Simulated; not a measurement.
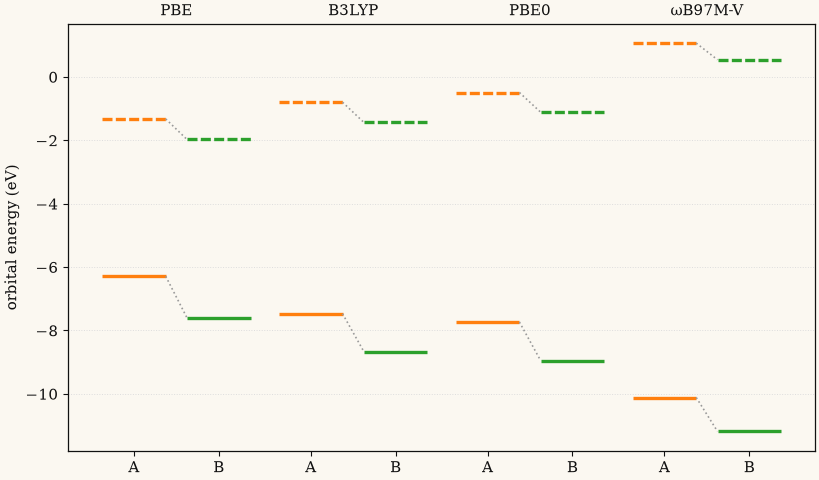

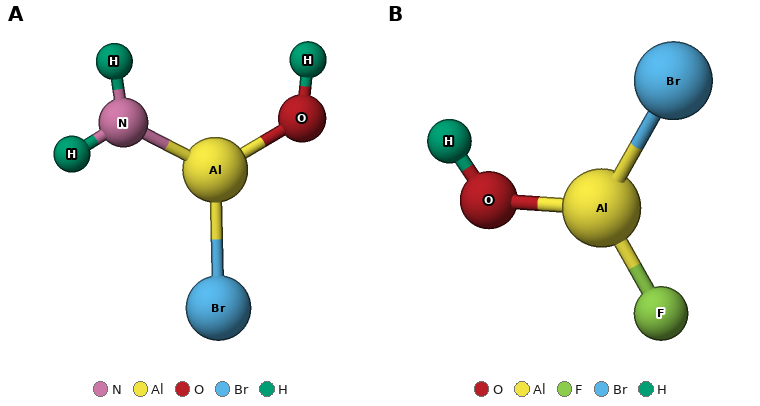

One change: A, AlNH₃OBr (SMILES [NH2][Al]([OH])[Br]), becomes B, AlHOBrF (SMILES [OH][Al]([F])[Br]). NH₂ on Al is replaced by F. HOMO (solid) and LUMO (dashed) computed in def2-TZVPP at PBE0-D4/def2-TZVP geometries, both minima by their frequencies, gas phase. Empty levels above zero depend strongly on the basis.

### What does the change do to HOMO and LUMO?

PBE: the HOMO falls by 1.31 eV, the LUMO falls by 0.65 eV, and the separation goes from 4.96 to 5.63 eV. B3LYP: the HOMO falls by 1.19 eV, the LUMO falls by 0.63 eV, and the separation goes from 6.67 to 7.23 eV. PBE0: the HOMO falls by 1.22 eV, the LUMO falls by 0.62 eV, and the separation goes from 7.24 to 7.84 eV. ωB97M-V: the HOMO falls by 1.07 eV, the LUMO falls by 0.52 eV, and the separation goes from 11.18 to 11.73 eV.

### Do the functionals agree on the effect?

They agree on the direction for both levels; the HOMO shift lies between −1.31 and −1.07 eV and the LUMO shift between −0.65 and −0.52 eV, while the separations themselves differ by up to 6.2 eV between functionals.
